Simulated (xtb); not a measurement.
# C6H14 (2,3-dimethylbutane) at GFN2-xTB

Aim: the vertical ionisation energy of C6H14 (2,3-dimethylbutane) at GFN2-xTB, from 2 runs. 

The results are computed with xtb 6.7.1.

3 further runs of the same task are left out: 3 set aside as unsound or not needed.

## 1. The structure to begin with

C6H14: 20 atoms, total charge 0, spin state singlet. As SMILES, `CC(C)C(C)C`. The coordinates come from a GFN2-xTB relaxation. This is one conformer, not always the lowest.

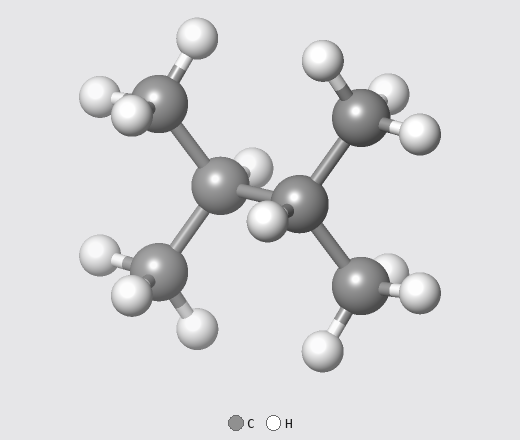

The structure, seen from a chosen angle (carbon grey, hydrogen white).

## 2. Energy and gradient at GFN2-xTB

Input file xtb.inp:

```
$chrg 0
$spin 0
$end
```

Input file mol.xyz:

```xyz
20
start
C     -0.27674000    -1.76696000     0.77491000
C      0.46118000    -0.48701000     0.37948000
C      1.68837000    -0.86297000    -0.45231000
C     -0.46038000     0.48694000    -0.37952000
C     -1.68870000     0.86206000     0.45095000
C      0.27668000     1.76791000    -0.77339000
H     -0.72078000    -2.23447000    -0.10172000
H      0.41738000    -2.47475000     1.22332000
H     -1.06173000    -1.56836000     1.49864000
H      0.80374000     0.01042000     1.29459000
H      1.38401000    -1.26507000    -1.41662000
H      2.27126000    -1.62264000     0.06437000
H      2.33485000    -0.00670000    -0.62067000
H     -0.80184000    -0.01008000    -1.29526000
H     -1.38552000     1.26631000     1.41475000
H     -2.33332000     0.00464000     0.62042000
H     -2.27307000     1.61964000    -0.06732000
H     -0.41700000     2.47476000    -1.22410000
H      0.71769000     2.23638000     0.10423000
H      1.06394000     1.56993000    -1.49475000
```

Started as:

```console
xtb mol.xyz --grad --input xtb.inp --gfn 2 --parallel 1 > run.log
```

Standard output:

```text
* xtb version 6.7.1
[...]
          :  # basis functions                  38          :
[...]
          :  # electrons                        38          :
[...]
          :  Hamiltonian                  GFN2-xTB          :
[...]
          :  net charge                          0          :
          :  unpaired electrons                  0          :
[...]
   *** convergence criteria satisfied after 8 iterations ***
[...]
         ::                     SUMMARY                     ::
         :::::::::::::::::::::::::::::::::::::::::::::::::::::
         :: total energy             -19.994704519597 Eh    ::
         :: gradient norm              0.000240597467 Eh/a0 ::
         :: HOMO-LUMO gap             13.177712750389 eV    ::
         ::.................................................::
         :: SCC energy               -20.300179956908 Eh    ::
         :: -> isotropic ES            0.004593905467 Eh    ::
         :: -> anisotropic ES          0.007229183728 Eh    ::
         :: -> anisotropic XC          0.012564917994 Eh    ::
         :: -> dispersion             -0.012082273508 Eh    ::
         :: repulsion energy           0.305475437311 Eh    ::
         :: add. restraining           0.000000000000 Eh    ::
         :: total charge               0.000000000000 e     ::
         :::::::::::::::::::::::::::::::::::::::::::::::::::::
[...]
        19        2.0000           -0.4127881             -11.2325 (HOMO)
        20                          0.0714839               1.9452 (LUMO)
[...]
     #   Z          covCN         q      C6AA      α(0)
     1   6 C        3.756    -0.106    22.573     6.774
     2   6 C        3.851    -0.014    20.792     6.486
     3   6 C        3.756    -0.106    22.572     6.774
     4   6 C        3.851    -0.014    20.792     6.486
     5   6 C        3.756    -0.106    22.573     6.774
     6   6 C        3.756    -0.106    22.573     6.774
     7   1 H        0.925     0.033     2.551     2.498
     8   1 H        0.925     0.032     2.552     2.498
     9   1 H        0.925     0.034     2.526     2.486
    10   1 H        0.924     0.027     2.631     2.537
    11   1 H        0.925     0.033     2.551     2.498
    12   1 H        0.925     0.032     2.552     2.498
    13   1 H        0.925     0.034     2.527     2.486
    14   1 H        0.924     0.027     2.631     2.537
[...]
     #   Z sym  total        # sym  WBO       # sym  WBO       # sym  WBO
 ---------------------------------------------------------------------------
     1   6 C    3.997 --     2 C    1.009     7 H    0.987     8 H    0.986
                             9 H    0.985
     2   6 C    3.996 --     1 C    1.009     3 C    1.009     4 C    0.985
                            10 H    0.969
     3   6 C    3.997 --     2 C    1.009    11 H    0.987    12 H    0.986
                            13 H    0.985
     4   6 C    3.996 --     5 C    1.009     6 C    1.009     2 C    0.985
                            14 H    0.969
     5   6 C    3.997 --     4 C    1.009    15 H    0.987    17 H    0.986
                            16 H    0.985
     6   6 C    3.997 --     4 C    1.009    19 H    0.987    18 H    0.986
                            20 H    0.985
     7   1 H    0.999 --     1 C    0.987
[...]
molecular dipole:
                 x           y           z       tot (Debye)
 q only:        0.000      -0.000       0.000
   full:        0.000      -0.000       0.000       0.001
molecular quadrupole (traceless):
[...]
          | TOTAL ENERGY              -19.994704519597 Eh   |
          | GRADIENT NORM               0.000240597467 Eh/α |
          | HOMO-LUMO GAP              13.177712750389 eV   |
           -------------------------------------------------
[...]
```

Standard error:

```text
normal termination of xtb
```

Wall time 0.025 s (1 thread of AMD EPYC 9R45 (Zen 5), shared host).

## 3. The doublet cation at the same level

Input file input.inp:

```
$chrg 1
$spin 1
$end
```

Input file coord:

```
$coord angs
    -0.2767400    -1.7669600     0.7749100  C
     0.4611800    -0.4870100     0.3794800  C
     1.6883700    -0.8629700    -0.4523100  C
    -0.4603800     0.4869400    -0.3795200  C
    -1.6887000     0.8620600     0.4509500  C
     0.2766800     1.7679100    -0.7733900  C
    -0.7207800    -2.2344700    -0.1017200  H
     0.4173800    -2.4747500     1.2233200  H
    -1.0617300    -1.5683600     1.4986400  H
     0.8037400     0.0104200     1.2945900  H
     1.3840100    -1.2650700    -1.4166200  H
     2.2712600    -1.6226400     0.0643700  H
     2.3348500    -0.0067000    -0.6206700  H
    -0.8018400    -0.0100800    -1.2952600  H
    -1.3855200     1.2663100     1.4147500  H
    -2.3333200     0.0046400     0.6204200  H
    -2.2730700     1.6196400    -0.0673200  H
    -0.4170000     2.4747600    -1.2241000  H
     0.7176900     2.2363800     0.1042300  H
     1.0639400     1.5699300    -1.4947500  H
$end
```

Started as:

```console
xtb --input input.inp --gfn 2 --grad -- coord > run.log 2> xtb.err
```

Standard output (excerpt; [...] marks lines left out):

```text
* xtb version 6.7.1
[...]
          :  # basis functions                  38          :
[...]
          :  # electrons                        37          :
[...]
          :  Hamiltonian                  GFN2-xTB          :
[...]
          :  net charge                          1          :
          :  unpaired electrons                  1          :
[...]
   *** convergence criteria satisfied after 11 iterations ***
[...]
         ::                     SUMMARY                     ::
         :::::::::::::::::::::::::::::::::::::::::::::::::::::
         :: total energy             -19.485403293354 Eh    ::
         :: gradient norm              0.040240549120 Eh/a0 ::
         :: HOMO-LUMO gap             13.019233848948 eV    ::
         ::.................................................::
         :: SCC energy               -19.790878730665 Eh    ::
         :: -> isotropic ES            0.083863528587 Eh    ::
         :: -> anisotropic ES         -0.011825086071 Eh    ::
         :: -> anisotropic XC          0.015012871756 Eh    ::
         :: -> dispersion             -0.010130473339 Eh    ::
         :: repulsion energy           0.305475437311 Eh    ::
         :: add. restraining           0.000000000000 Eh    ::
         :: total charge               1.000000000083 e     ::
         :::::::::::::::::::::::::::::::::::::::::::::::::::::
[...]
        19        1.2947           -0.6045210             -16.4499 (HOMO)
        20                         -0.1260730              -3.4306 (LUMO)
[...]
molecular dipole:
                 x           y           z       tot (Debye)
 q only:       -0.000       0.000      -0.000
   full:       -0.000       0.000      -0.000       0.001
molecular quadrupole (traceless):
[...]
          | TOTAL ENERGY              -19.485403293354 Eh   |
          | GRADIENT NORM               0.040240549120 Eh/α |
          | HOMO-LUMO GAP              13.019233848948 eV   |
           -------------------------------------------------
[...]
```

Standard error:

```text
normal termination of xtb
```

It took 0.025 s on 1 thread of AMD EPYC 9R45 (Zen 5), shared host.

## 4. Outcome

At GFN2-xTB:

| quantity | value |
| --- | --- |
| singlet C6H14: total energy | -19.99470 Eh |
| singlet C6H14: dipole moment | 0.00 D |
| singlet C6H14: HOMO energy | -11.23 eV |
| singlet C6H14: LUMO energy | 1.95 eV |
| singlet C6H14: HOMO–LUMO gap | 13.18 eV |
| singlet C6H14: dispersion energy | -31.72 kJ/mol |
| singlet C6H14: largest force on an atom | 0.008 eV/Å |
| singlet C6H14: mean polarisability (D4 model) | 75.1 bohr³ |
| doublet cation: total energy | -19.48540 Eh |
| doublet cation: HOMO energy (partly filled) | -16.45 eV |
| doublet cation: LUMO energy | -3.43 eV |
| doublet cation: dispersion energy | -26.60 kJ/mol |
| doublet cation: largest force on an atom | 1.264 eV/Å |
| doublet cation: mean polarisability (D4 model) | 68.9 bohr³ |
| vertical ionisation energy (to the doublet cation) | 13.859 eV |

The vertical ionisation energy comes to 13.86 eV (1337 kJ/mol). xTB total energies overstate such differences by several eV unless an empirical shift is taken off; none is applied here.
